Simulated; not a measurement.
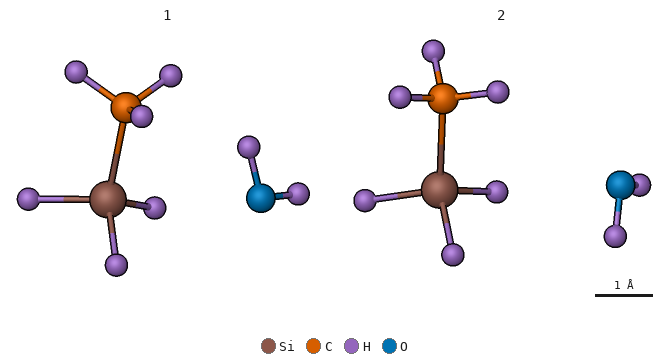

Two geometries of CH8OSi, drawn at one scale. One is the start of a relaxation, the other its converged end. Style: ball-and-stick. Shown at a tilt.

Computed with RHF/def2-SVP. Set-up: no spin polarisation; force threshold 0.03 eV/Å; at most 50 steps.

Question: Which one is relaxed?

Answer: Structure 2 is the relaxed one. The run was meant to prepare an end point of a later path (reaction) calculation, from a guessed geometry; whether the relaxed structure still is that end point isn't judged here. An H atom moves most after the best rigid fit: 1.54 Å. By element the largest moves are H 1.54 Å, O 0.55 Å, C 0.34 Å, Si 0.19 Å. Near-neighbour distances that change, for instance: H–O 0.967 → 0.946 Å, H–Si 1.477 → 1.485 Å, C–H 1.095 → 1.090 Å. Bond angles that change, for instance: C–Si–H 107.7° → 110.7°, H–Si–H 110.9° → 108.2°. Among other motions, groups turn about C–Si by about 60°. After 36 accepted moves (47 points after the start) the energy has fallen by 25.9 kJ/mol. The largest force component goes from 1.2 to 0.013 eV/Å. The line search rejected the trial steps at points 6, 10, 19, 21, 25, 27, 34, 36 and more of the run, counted from 0. The forces were under the threshold at step 28 (counted from 0), but the run went on from there.

Limits of the set-up: Hartree-Fock leaves out electron correlation.

Cost: the run behind this (11 atoms in its input) took 39 s of wall time on one thread of Intel Xeon 6975P-C (Granite Rapids), with a peak memory of 0.16 GiB. Launch command: `dft run input.yaml --threads 1 --pin off --max-ram 2048MiB --backend cpu --events-out ev --progress --plain --runs-dir out`. The host was shared with other jobs. The program was a development build.
